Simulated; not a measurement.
# Density of states of twisted h-SiC/h-AlN monolayer on bilayer, 27.80° by layer

Twisted h-SiC/h-AlN monolayer on bilayer, 27.80°. The cell has 78 atoms, relaxed with the functional used here. Computed with LDA (a plane-wave cutoff of 420 eV and 3 × 3 × 1 k-points).

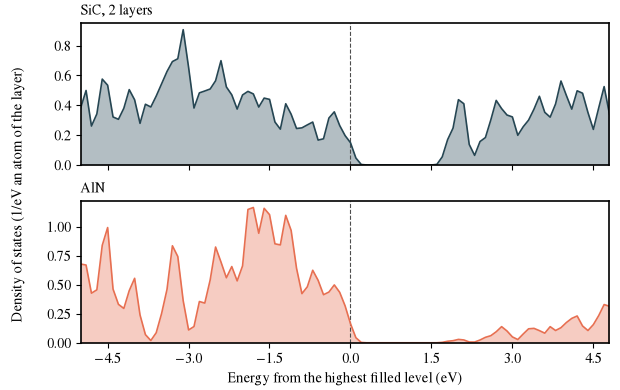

Near the highest filled level the states are shared between the layers. The lowest empty states lie on SiC (97 % of those in the first 0.3 eV). The gap of the stack is 1.8 eV. LDA as a rule gives too small a gap.

Cost of the run (SCF and DOS, LDA, AlSi2C2N, 78 atoms, k-mesh 3×3×1, cutoff 420 eV): 3.4 min of wall time on 4 threads of Arm Neoverse V1, shared host.
